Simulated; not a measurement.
# Si, 64 atoms: molecular dynamics on CPU cores

The task is a short trajectory of Si in a cell of 64 atoms. How long does it take, and what comes out?

All numbers below are computed with an electronic-structure code early development (run time, molecular dynamics, PBE, PAW).

### 1 The cell

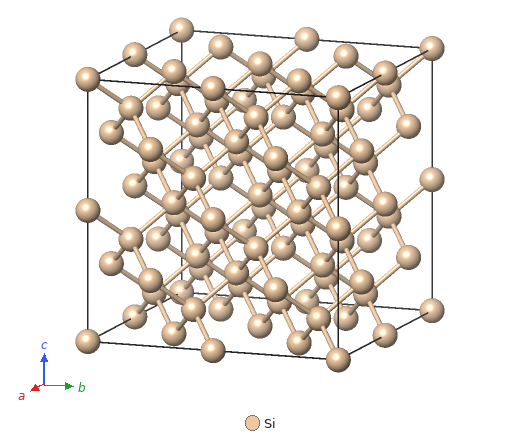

The cell, seen slightly off an axis (silicon light orange).

It holds 64 Si; a = 10.862 Å, b = 10.862 Å, c = 10.862 Å, α = 90.00°, β = 90.00°, γ = 90.00°; 20.02 Å³ an atom; space group Fd-3m.

### 2 The run

File input.yaml:

```yaml
crystal:
  lattice:
    - [10.862, 0, 0]
    - [0, 10.862, 0]
    - [0, 0, 10.862]
  atoms:
    - { symbol: Si, position: [0.0, 0.0, 0.0] }
    - { symbol: Si, position: [0.0, 0.25, 0.25] }
    - { symbol: Si, position: [0.25, 0.0, 0.25] }
    - { symbol: Si, position: [0.25, 0.25, 0.0] }
    - { symbol: Si, position: [0.125, 0.125, 0.125] }
    - { symbol: Si, position: [0.125, 0.375, 0.375] }
    - { symbol: Si, position: [0.375, 0.125, 0.375] }
    - { symbol: Si, position: [0.375, 0.375, 0.125] }
    - { symbol: Si, position: [0.0, 0.0, 0.5] }
    - { symbol: Si, position: [0.0, 0.25, 0.75] }
    - { symbol: Si, position: [0.25, 0.0, 0.75] }
    - { symbol: Si, position: [0.25, 0.25, 0.5] }
    - { symbol: Si, position: [0.125, 0.125, 0.625] }
    - { symbol: Si, position: [0.125, 0.375, 0.875] }
    - { symbol: Si, position: [0.375, 0.125, 0.875] }
    - { symbol: Si, position: [0.375, 0.375, 0.625] }
    - { symbol: Si, position: [0.0, 0.5, 0.0] }
    - { symbol: Si, position: [0.0, 0.75, 0.25] }
    - { symbol: Si, position: [0.25, 0.5, 0.25] }
    - { symbol: Si, position: [0.25, 0.75, 0.0] }
    - { symbol: Si, position: [0.125, 0.625, 0.125] }
    - { symbol: Si, position: [0.125, 0.875, 0.375] }
    - { symbol: Si, position: [0.375, 0.625, 0.375] }
    - { symbol: Si, position: [0.375, 0.875, 0.125] }
    - { symbol: Si, position: [0.0, 0.5, 0.5] }
    - { symbol: Si, position: [0.0, 0.75, 0.75] }
    - { symbol: Si, position: [0.25, 0.5, 0.75] }
    - { symbol: Si, position: [0.25, 0.75, 0.5] }
    - { symbol: Si, position: [0.125, 0.625, 0.625] }
    - { symbol: Si, position: [0.125, 0.875, 0.875] }
    - { symbol: Si, position: [0.375, 0.625, 0.875] }
    - { symbol: Si, position: [0.375, 0.875, 0.625] }
    - { symbol: Si, position: [0.5, 0.0, 0.0] }
    - { symbol: Si, position: [0.5, 0.25, 0.25] }
    - { symbol: Si, position: [0.75, 0.0, 0.25] }
    - { symbol: Si, position: [0.75, 0.25, 0.0] }
    - { symbol: Si, position: [0.625, 0.125, 0.125] }
    - { symbol: Si, position: [0.625, 0.375, 0.375] }
    - { symbol: Si, position: [0.875, 0.125, 0.375] }
    - { symbol: Si, position: [0.875, 0.375, 0.125] }
    - { symbol: Si, position: [0.5, 0.0, 0.5] }
    - { symbol: Si, position: [0.5, 0.25, 0.75] }
    - { symbol: Si, position: [0.75, 0.0, 0.75] }
    - { symbol: Si, position: [0.75, 0.25, 0.5] }
    - { symbol: Si, position: [0.625, 0.125, 0.625] }
    - { symbol: Si, position: [0.625, 0.375, 0.875] }
    - { symbol: Si, position: [0.875, 0.125, 0.875] }
    - { symbol: Si, position: [0.875, 0.375, 0.625] }
    - { symbol: Si, position: [0.5, 0.5, 0.0] }
    - { symbol: Si, position: [0.5, 0.75, 0.25] }
    - { symbol: Si, position: [0.75, 0.5, 0.25] }
    - { symbol: Si, position: [0.75, 0.75, 0.0] }
    - { symbol: Si, position: [0.625, 0.625, 0.125] }
    - { symbol: Si, position: [0.625, 0.875, 0.375] }
    - { symbol: Si, position: [0.875, 0.625, 0.375] }
    - { symbol: Si, position: [0.875, 0.875, 0.125] }
    - { symbol: Si, position: [0.5, 0.5, 0.5] }
    - { symbol: Si, position: [0.5, 0.75, 0.75] }
    - { symbol: Si, position: [0.75, 0.5, 0.75] }
    - { symbol: Si, position: [0.75, 0.75, 0.5] }
    - { symbol: Si, position: [0.625, 0.625, 0.625] }
    - { symbol: Si, position: [0.625, 0.875, 0.875] }
    - { symbol: Si, position: [0.875, 0.625, 0.875] }
    - { symbol: Si, position: [0.875, 0.875, 0.625] }
kpoints:
  mp_grid: { grid: [1, 1, 1] }
hamiltonian:
  xc: pbe
  pseudopotentials: { kind: paw }
magnetization:
  spin_polarized: false
scf:
  occupations: { method: fixed }
output:
  forces: true
  stress: false
md:
  ensemble: nvt_langevin
  temperature: 600
  timestep: 2.0
  n_steps: 12
  seed: 7
  initial_velocities: maxwell_boltzmann
```

On the command line:

```
$ dft run input --backend cpu --threads 16 --events-out ev
```

The file ev holds the program's event stream: a line an event, wall_s in seconds from launch. This is an excerpt: events on set-up of hardware, phases and memory, routine notices, empty fields, the tables of k points, levels and occupations and some bookkeeping fields are left out, and numbers are rounded. Long arrays show their count and first entries.

ev:

```text
{"event":"deck_notice","wall_s":0.054,"data":{"kind":"symmetry_auto_disabled","severity":"warning","detail":"md: disabling space-group detection — thermal motion breaks the input geometry's symmetry, so the full k-mesh is solved, and no spatial operation symmetrises the density"}}
{"event":"step_started","wall_s":0.054,"data":{"kind":"md"}}
{"event":"scf_started","wall_s":0.112,"data":{"index":0,"role":"production"}}
{"event":"setup","wall_s":0.155,"data":{"n_atoms":64,"n_el":256.0,"n_k":1,"n_k_mesh":1,"folded_by_time_reversal":false,"n_antiunitary_ops":0,"initial_density":"atomic_superposition","n_pw_gamma":28545,"n_alloc":1,"k_batch":1,"species":[{"symbol":"Si","nonlocal_form":{"tabulated_projectors":{"radial_projectors":[{"l":0,"count":2},{"l":1,"count":3},{"l":2,"count":1}]}}}],"paw_one_centre_angular_grids":[{"symbol":"Si","lebedev_points":590}],"projector_cells":{"n_cells":1,"n_pools":1,"resident_cells":1,"residency":"resident"},"max_iter":100,"dr2_threshold_ev":6.4e-08,"energy_gate_ev":0.0001,"density_gate_e_per_ang3":0.0001,"memory":{"phase":"scf loop","residency_gib":2.309399,"carriers":[{"label":"plane-wave basis","size_gib":0.02673,"class":"derived"},{"label":"ion tables","size_gib":0.179758,"class":"derived"},{"label":"hartree kernel","size_gib":0.0 [...]
{"event":"scf_iter","wall_s":0.657,"data":{"iter":1,"output_side_evaluated":false,"harris_foulkes_ev":-40685.535973,"e_count_term_ev":0.0,"delta":0.04673,"dr2_ev":26.071463,"dr2_onsite_ev":6.743871,"dr2_onsite_gated":true,"dr2_pauli_tau_gated":false,"ethr_ev":0.01025,"mixer_reset":false,"diag":{"n_sweeps_mean":2.0,"n_hpsi":920,"n_hpsi_hi":3,"max_res_ev":0.540643,"ethr_eff_ev":0.102525,"notcnv":0,"deferred":0,"dependent":0,"truncated":0,"double_width_solves":0,"n_k_pools":1,"n_density_pools":1,"spin_down_copied":false},"msr1":{"sigma":0.5,"beta_p":1.0},"discarded_pass":{"ethr_ev":0.1,"density_residual_energy_ev":26.246331}}}
{"event":"scf_iter","wall_s":0.841,"data":{"iter":2,"output_side_evaluated":false,"harris_foulkes_ev":-40681.884285,"e_count_term_ev":0.0,"abs_delta_harris_foulkes_plus_count_term_ev":3.651688,"delta":0.02862,"dr2_ev":10.379309,"dr2_onsite_ev":0.881887,"dr2_onsite_gated":true,"dr2_pauli_tau_gated":false,"band_drift_ev":0.215528,"ethr_ev":0.01018,"mixer_reset":false,"diag":{"n_sweeps_mean":2.0,"n_hpsi":475,"n_hpsi_hi":0,"max_res_ev":0.240214,"ethr_eff_ev":0.01018,"notcnv":0,"deferred":0,"dependent":0,"truncated":0,"double_width_solves":0,"n_k_pools":1,"n_density_pools":1,"spin_down_copied":false},"realised_step":{"norm":44952.774422,"residual_ratio":0.585806},"msr1":{"solve":{"alpha":1.165127,"effective_rank":1.0,"pred_reduction":0.480818,"tr_active":false,"ritz":{"n_memories":1,"values":[{"re":1.132979,"im":0.0,"residual":0.190847,"roundoff_amplifi [...]
{"event":"scf_iter","wall_s":1.022,"data":{"iter":3,"output_side_evaluated":false,"harris_foulkes_ev":-40679.578002,"e_count_term_ev":0.0,"abs_delta_harris_foulkes_plus_count_term_ev":2.306284,"delta":0.002578,"dr2_ev":0.113195,"dr2_onsite_ev":0.04131,"dr2_onsite_gated":true,"dr2_pauli_tau_gated":false,"band_drift_ev":0.346392,"ethr_ev":0.004054,"mixer_reset":false,"diag":{"n_sweeps_mean":2.0,"n_hpsi":470,"n_hpsi_hi":0,"max_res_ev":0.204886,"ethr_eff_ev":0.004054,"notcnv":0,"deferred":0,"dependent":0,"truncated":0,"double_width_solves":0,"n_k_pools":1,"n_density_pools":1,"spin_down_copied":false},"realised_step":{"norm":55337.873767,"residual_ratio":0.117132},"period2_ratio":1.91274,"msr1":{"solve":{"alpha":1.138897,"effective_rank":0.999872,"pred_reduction":0.769545,"tr_active":false,"ritz":{"n_memories":2,"values":[{"re":1.128732,"im":0.0,"residu [...]
[... 15 lines left out ...]
{"event":"md_step","wall_s":10.890,"data":{"step":2,"time_fs":4.0,"lagrangian_ev":-40679.401796,"lagrangian_sigma0_ev":-40679.401796,"e_kin_ev":4.907181,"temperature_k":593.181999,"n_scf":7,"n_hpsi":5351,"n_hpsi_bands":0,"positions_ang":[[0.02264,0.00708,-0.004955],[-0.004224,2.706235,2.723997],[2.719976,-0.0136,2.713692],[2.732727,2.685484,0.01086],[1.362612,1.366142,1.336508],[1.359876,4.072581,4.083779],[4.063094,1.371744,4.104775],[4.059695,4.112766,1.329467],[-0.01545,-0.02327,5.435996],[-0.02507,2.735672,8.122365],[2.724036,0.006552,8.175014],[2.68616,2.715075,5.417348],[1.380972,1.335207,6.796462],[1.346303,4.075254,9.518248],[4.088238,1.330089,9.490167],[4.088828,4.081979,6.797052],[-0.005608,5.444789,0.004262],[0.01157,8.119391,2.729611],[2.743527,5.456761,2.717519],[2.74053,8.112609,-0.008027],[1.360152,6.794929,1.360084],[1.352731,9.5006 [...]
[... left out: 9 density_extrapolation, 9 scf_started, 9 setup, 50 scf_iter, 9 scf_done, 8 md_step ...]
{"event":"md_step","wall_s":35.121,"data":{"step":11,"time_fs":22.0,"lagrangian_ev":-40676.411237,"lagrangian_sigma0_ev":-40676.411237,"e_kin_ev":2.447846,"temperature_k":295.896654,"n_scf":5,"n_hpsi":3946,"n_hpsi_bands":0,"positions_ang":[[0.08486,-0.00425,-0.007157],[0.006104,2.67141,2.75593],[2.734704,-0.03533,2.726031],[2.777422,2.619156,0.05412],[1.398238,1.363109,1.310072],[1.356812,4.056319,4.099443],[4.020445,1.43698,4.185771],[4.044715,4.204442,1.315646],[-0.02036,-0.0622,5.50321],[-0.05134,2.747798,8.095592],[2.773869,-0.006404,8.219492],[2.616038,2.687388,5.459984],[1.391005,1.2609,6.831711],[1.357783,4.082842,9.549969],[4.141239,1.262072,9.450538],[4.131589,4.087231,6.779818],[-0.01312,5.527093,0.007145],[0.04667,8.000255,2.787025],[2.806296,5.546411,2.716164],[2.773584,8.062855,-0.006067],[1.439622,6.815746,1.369695],[1.326526,9.457941 [...]
{"event":"density_extrapolation","wall_s":35.147,"data":{"scheme":"transplant","delta_rho_rms_e_ang3":0.04365,"sad_shift_rms_e_ang3":0.002124,"n_densities":4,"n_orbital_sets":3}}
{"event":"scf_started","wall_s":35.148,"data":{"index":12,"role":"production"}}
[... left out: 1 setup, 6 scf_iter ...]
{"event":"scf_done","wall_s":37.915,"data":{"n_iterations":6,"n_hpsi":4836,"n_hpsi_bands":0,"free_energy_ev":-40676.44371,"lagrangian_ev":-40676.44371,"components":{"e_band":318.069243,"e_kinetic":2722.970784,"e_local":-1981.213461,"e_nonlocal":1737.347784,"e_hartree":495.109323,"e_xc":-3765.596827,"e_vxc":-2828.727261,"e_exx":0.0,"e_hubbard":0.0,"e_vhub":0.0,"e_paw":-32582.780399,"e_vpaw":-322.528134,"e_augmentation_tail":1.053e-06,"e_vtau":0.0,"e_constraint_dc":0.0,"e_ewald":-7302.280914,"e_disp":0.0,"e_smearing":0.0,"e_veff_alias":-7.276e-12,"e_penalty":0.0},"n_electrons":256.0,"fermi_energy_ev":6.338904,"magnetization_mub":0.0,"absolute_magnetization_mub":0.0,"n_hpsi_outside_levels":42,"missing_band_search":"none_missing","greatest_one_centre_occupation":{"electrons":0.509685,"limit":2.0,"site":48,"element":"Si","l":0},"post_processed":false,"s [...]
{"event":"md_step","wall_s":37.919,"data":{"step":12,"time_fs":24.0,"lagrangian_ev":-40676.44371,"lagrangian_sigma0_ev":-40676.44371,"e_kin_ev":2.504331,"temperature_k":302.724565,"n_scf":6,"n_hpsi":4836,"n_hpsi_bands":0,"positions_ang":[[0.08908,-0.00883,-0.003114],[0.01307,2.663585,2.75469],[2.731732,-0.03418,2.725926],[2.778709,2.629114,0.04964],[1.399305,1.351334,1.317144],[1.358104,4.056382,4.096009],[4.020857,1.439873,4.182918],[4.046749,4.201588,1.323501],[-0.01507,-0.06927,5.509038],[-0.0453,2.735827,8.098257],[2.780542,-0.01501,8.210932],[2.610083,2.680925,5.473986],[1.381747,1.261313,6.830753],[1.365707,4.089144,9.547715],[4.147967,1.265572,9.451992],[4.136523,4.088486,6.777138],[-0.008108,5.53438,0.006351],[0.04982,7.991117,2.789182],[2.803679,5.54952,2.723601],[2.767773,8.065982,-0.00431],[1.447508,6.812134,1.367534],[1.325634,9.452736, [...]
{"event":"nscf","wall_s":37.975,"data":{"n_k":1,"n_bands":192,"n_guard_bands":0,"n_alloc":1,"k_batch":1}}
{"event":"finished","wall_s":39.860,"data":{"n_pw":28545,"n_kpoints":1,"n_symmetry_ops":1,"n_electrons":256.0,"fermi_energy_ev":6.338904,"magnetization_mub":0.0,"absolute_magnetization_mub":0.0,"n_hpsi_outside_levels":42,"missing_band_search":"none_missing","greatest_one_centre_occupation":{"electrons":0.509685,"limit":2.0,"site":48,"element":"Si","l":0},"n_iterations":6,"n_hpsi":6219,"n_hpsi_bands":1383,"eigensolver":"davidson","preconditioner":"Resta","mixing_algorithm":"MSR1","scf_correction_max_component_ev_ang":0.0002744,"dielectric_reading":{"verdict":"not_negative","readings":[{"re":1.503671,"abs_im":0.0,"n_memories":1},{"re":1.153872,"abs_im":0.0,"n_memories":2},{"re":1.035502,"abs_im":0.0,"n_memories":3},{"re":1.017995,"abs_im":0.0,"n_memories":4}],"read_at":"this_close"},"following":{"outcome":"not_followed","why":"no_negative_reading"}," [...]
{"event":"step_finished","wall_s":39.870,"data":{"kind":"md"}}
```

It took 40 s on 16 threads of Arm Neoverse V2 (Grace), shared host; peak memory 1.9 GiB. 

### 3 Derived from the events

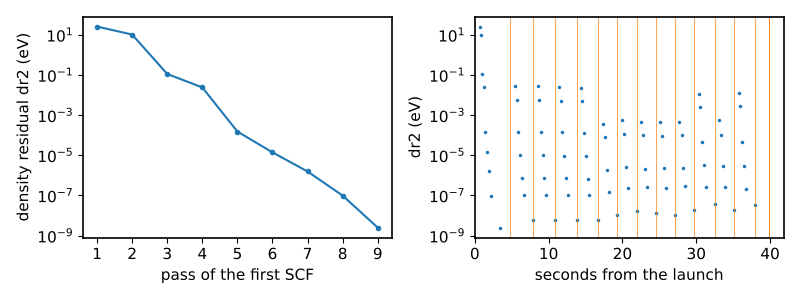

Density residual in the first SCF (left) and of all passes against time (right; orange lines mark finished steps).

Where the time went, from the events:

| stage | seconds | share (%) |
| --- | --- | --- |
| start-up | 0.11 | 0 |
| first SCF | 3.3 | 8 |
| all after it | 36 | 91 |

The trajectory:

```csv
time (fs),T (K),potential (meV/atom),SCF passes
0.0,591,0.0,9
2.0,601,1.3,7
4.0,593,4.9,7
6.0,545,10.7,7
8.0,472,17.9,7
10.0,416,25.8,5
12.0,370,33.5,5
14.0,328,40.3,5
16.0,290,45.6,5
18.0,270,49.3,5
20.0,283,51.2,6
22.0,296,51.7,5
24.0,303,51.2,6
```

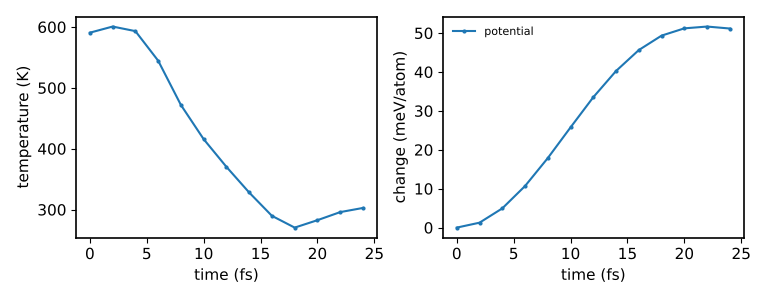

Temperature and energies against time.

### 4 Outcome

```
                      quantity                                                      value
time per pass of the first SCF                                                     0.37 s
                   free energy                         -40676.4437 eV (-635.5694 eV/atom)
          electrons solved for                                                        256
             SCF passes in all                                                         79
                 largest force                                                 2.289 eV/Å
                         steps                                              12 of 2.00 fs
   temperature, first and last                                                 591, 303 K
          time a step (median)                                                      2.7 s
                     wall time  40 s (16 threads of Arm Neoverse V2 (Grace), shared host)
```

In words: Of the time up to the last event, 91 % went to the work after the first SCF. A step took about 2.7 s, so a picosecond at this time step would take some 22 min. 24 fs are too few for averages. With sampling this coarse (it equals a supercell 11 Å thick at its thinnest) the numbers aren't converged for the crystal.
